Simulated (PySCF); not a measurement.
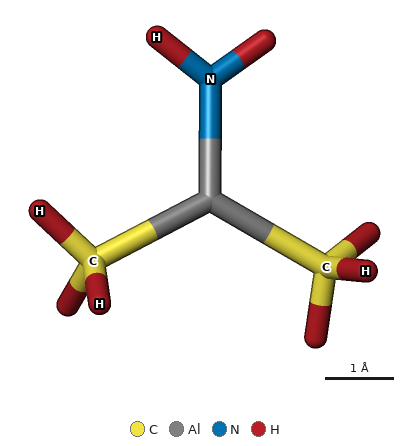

Figure 1. The structure as given in the input (stick view, seen at a tilt). Sticks mark near contacts. Bond lengths as drawn: Al–C 1.99 Å, Al–N 1.78 Å, C–H 1.09 Å and H–N 1.01 Å.

# Run report: C₂H₈AlN, geometry relaxation

C₂H₈AlN, SMILES [CH3][Al]([CH3])[NH2], computed with PBE0-D3(BJ)/def2-SVPD geometry optimisation, gas phase (PySCF 2.14.0).

**Input file**
```
{"job": {"xc": "PBE0", "basis": "def2-SVPD", "d3": "d3bj", "grid": 2, "kind": "geom"}, "charge": 0, "multiplicity": 1}
C      0.906030    -1.381456     0.966593
Al     0.077343     0.165964     0.020970
C     -1.568201     0.005264    -1.092600
N      0.846638     1.766810     0.169686
H      1.856906    -1.098161     1.427651
H      0.271408    -1.778344     1.764330
H      1.113452    -2.221949     0.297948
H     -1.337564    -0.178433    -2.146127
H     -2.224079    -0.809503    -0.772557
H     -2.157108     0.927028    -1.061938
H      0.509080     2.630170    -0.237260
H      1.706094     1.972610     0.663303
```

The first line tells a small driver script what to run in PySCF; the rest is the geometry in Å.

Run as:
```bash
OMP_NUM_THREADS=1 python <driver script> task.json out
```

**The program's output**
```
step   0  E = -377.82267961  max force = 0.012175
step   1  E = -377.82022093  max force = 0.012521
step   2  E = -377.82254761  max force = 0.007057
step   3  E = -377.82387329  max force = 0.002062
step   4  E = -377.82391639  max force = 0.001083
step   5  E = -377.82392754  max force = 0.000181
optimisation converged
```

**Trajectory as extended XYZ (Å, eV, eV/Å), 6 frames, from step=0 to step=5**
```
12
Properties=species:S:1:pos:R:3:forces:R:3 step=0 energy=-10281.07878
C     0.9060   -1.3815    0.9666   -0.1515   0.6250  -0.3023
Al    0.0773    0.1660    0.0210   -0.2889  -0.6260  -0.0665
C    -1.5682    0.0053   -1.0926    0.5162   0.1474   0.4231
N     0.8466    1.7668    0.1697    0.1323   0.2648   0.0133
H     1.8569   -1.0982    1.4277    0.2294   0.0630   0.1210
H     0.2714   -1.7783    1.7643   -0.2255  -0.0481   0.1860
H     1.1135   -2.2220    0.2979    0.0143  -0.1814  -0.2341
H    -1.3376   -0.1784   -2.1461    0.1327  -0.0504  -0.2663
H    -2.2241   -0.8095   -0.7726   -0.1025  -0.2056   0.1281
H    -2.1571    0.9270   -1.0619   -0.1438   0.2330   0.0041
H     0.5091    2.6302   -0.2373   -0.1113  -0.0782  -0.0676
H     1.7061    1.9726    0.6633   -0.0014  -0.1433   0.0610
12
Properties=species:S:1:pos:R:3:forces:R:3 step=1 energy=-10281.01188
C     1.5533   -0.2512    1.0008   -0.3324  -0.6439   0.0115
Al   -0.0563    0.1331   -0.0540    0.4505   0.2135   0.2459
C    -1.4180   -1.1624   -0.5741   -0.2431   0.2857  -0.3578
N    -0.1723    1.8497   -0.5370   -0.1880  -0.0497  -0.1119
H     2.3212    0.5044    1.1964   -0.0718   0.2274  -0.1129
H     1.2050   -0.6340    1.9780    0.1214   0.0108   0.0464
H     2.0491   -1.1178    0.5258    0.1000   0.0260   0.0723
H    -1.1842   -1.5615   -1.5785   -0.0030  -0.0161   0.0719
H    -1.6587   -2.0234    0.0651    0.1485   0.0916   0.1152
H    -2.3425   -0.5669   -0.7055   -0.0213  -0.1990   0.0087
H    -0.8518    2.3531   -1.0916   -0.0228  -0.0774   0.0348
H     0.5545    2.4792   -0.2269    0.0618   0.1310  -0.0240
12
Properties=species:S:1:pos:R:3:forces:R:3 step=2 energy=-10281.07519
C     1.5396   -0.2999    1.0084   -0.1256  -0.3629   0.0514
Al   -0.0409    0.1620   -0.0509    0.2659   0.0676   0.1608
C    -1.4041   -1.1306   -0.5789   -0.2096   0.2579  -0.2653
N    -0.1752    1.8757   -0.5448    0.0200  -0.1183   0.0299
H     2.2950    0.4749    1.1918   -0.0411   0.1222  -0.0610
H     1.2078   -0.6776    1.9932    0.0616   0.0327  -0.0073
H     2.0516   -1.1577    0.5350    0.0327   0.0484   0.0321
H    -1.1656   -1.5514   -1.5713    0.0059  -0.0302   0.0297
H    -1.6012   -1.9778    0.0911    0.1064   0.0083   0.1073
H    -2.3530   -0.5800   -0.7083   -0.0308  -0.1182  -0.0066
H    -0.8923    2.3241   -1.0976    0.0004   0.0272   0.0127
H     0.5377    2.5404   -0.2688   -0.0858   0.0653  -0.0835
12
Properties=species:S:1:pos:R:3:forces:R:3 step=3 energy=-10281.11126
C     1.5396   -0.3506    1.0264    0.0324  -0.0226   0.0336
Al   -0.0160    0.1703   -0.0372   -0.0607  -0.0292  -0.0318
C    -1.4107   -1.0837   -0.6012   -0.0376   0.0838  -0.0295
N    -0.1732    1.8776   -0.5451    0.1060  -0.0734   0.0716
H     2.2618    0.4661    1.1809   -0.0121  -0.0082  -0.0053
H     1.2379   -0.7137    2.0238   -0.0072   0.0219  -0.0047
H     2.0837   -1.1886    0.5589    0.0013   0.0173  -0.0167
H    -1.1640   -1.5352   -1.5765    0.0213  -0.0309   0.0022
H    -1.5524   -1.9133    0.1073    0.0107  -0.0370   0.0175
H    -2.3862   -0.5870   -0.7292    0.0076  -0.0018   0.0109
H    -0.9297    2.2694   -1.0882   -0.0194   0.0298  -0.0161
H     0.5083    2.5911   -0.3212   -0.0423   0.0502  -0.0316
12
Properties=species:S:1:pos:R:3:forces:R:3 step=4 energy=-10281.11244
C     1.5402   -0.3549    1.0279    0.0177  -0.0022   0.0114
Al   -0.0149    0.1684   -0.0366   -0.0365  -0.0114  -0.0206
C    -1.4134   -1.0789   -0.6040   -0.0083   0.0164   0.0003
N    -0.1683    1.8765   -0.5425    0.0557  -0.0368   0.0359
H     2.2581    0.4659    1.1789   -0.0020  -0.0015  -0.0012
H     1.2403   -0.7145    2.0266   -0.0053   0.0058  -0.0022
H     2.0879   -1.1895    0.5592   -0.0011   0.0049  -0.0064
H    -1.1632   -1.5368   -1.5759    0.0082  -0.0109   0.0044
H    -1.5511   -1.9081    0.1077    0.0003  -0.0070  -0.0014
H    -2.3897   -0.5851   -0.7324    0.0031   0.0016   0.0025
H    -0.9311    2.2590   -1.0850   -0.0009   0.0216  -0.0050
H     0.5044    2.6004   -0.3254   -0.0308   0.0197  -0.0176
12
Properties=species:S:1:pos:R:3:forces:R:3 step=5 energy=-10281.11274
C     1.5403   -0.3560    1.0276    0.0035   0.0041  -0.0031
Al   -0.0155    0.1669   -0.0372   -0.0093   0.0021  -0.0049
C    -1.4150   -1.0786   -0.6047    0.0028  -0.0078   0.0060
N    -0.1648    1.8760   -0.5406    0.0074  -0.0059   0.0032
H     2.2563    0.4666    1.1773    0.0003   0.0017   0.0000
H     1.2405   -0.7142    2.0266   -0.0008  -0.0028  -0.0006
H     2.0894   -1.1889    0.5578   -0.0008  -0.0014   0.0014
H    -1.1616   -1.5414   -1.5735    0.0002   0.0005   0.0014
H    -1.5532   -1.9065    0.1089   -0.0026   0.0050  -0.0007
H    -2.3909   -0.5851   -0.7356   -0.0001   0.0004  -0.0044
H    -0.9285    2.2584   -1.0829    0.0000   0.0002   0.0001
H     0.5022    2.6052   -0.3249   -0.0006   0.0038   0.0017
```

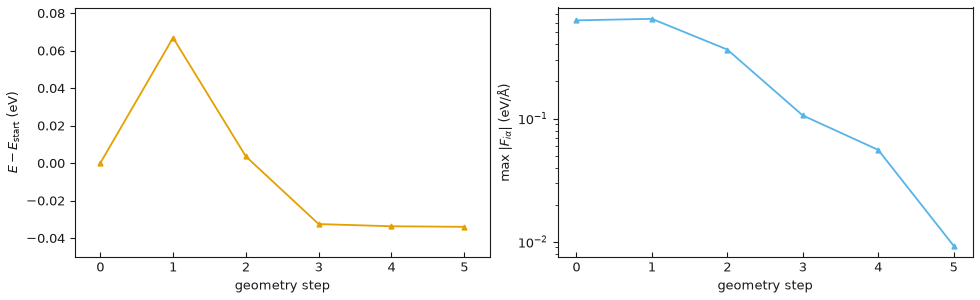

Figure 2. Progress of the relaxation, step by step (steps are counted from 0).

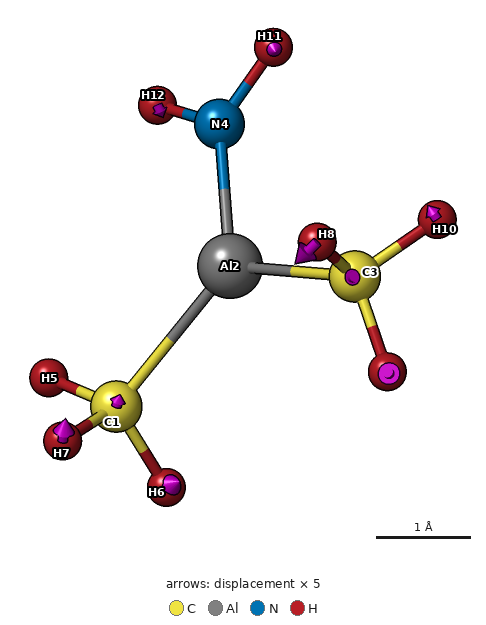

Figure 3. The starting structure with the displacements as pink arrows, magnified 5 times (ball-and-stick view, seen at a tilt). The two geometries are laid on each other by the best rigid fit. The energy falls by 0.034 eV in 5 geometry steps. Largest force component: 0.63 eV/Å at the start, 0.0093 eV/Å at the end. H8 moves most after the best rigid fit: 0.073 Å. By element the largest moves are H 0.073 Å, C 0.035 Å, Al 0.014 Å, N 0.008 Å. Distances before and after: Al2–C3 1.993 → 1.957 Å, C1–H5 1.094 → 1.101 Å, Al2–N4 1.782 → 1.788 Å. Among the angles that change: H11–N4–H12 107.8° → 109.9°. (Atoms are counted from 1 in the order of the input.)

**Results in brief**

```tsv
quantity	value
outcome	converged
total energy	−377.823928 hartree
dipole moment	0.49 D
point group	C1
hardware	1 CPU thread, shared host
wall time	46 s
peak memory	0.58 GiB
```

Hardware used: one thread of Arm Neoverse V2. The machine was shared with other jobs.
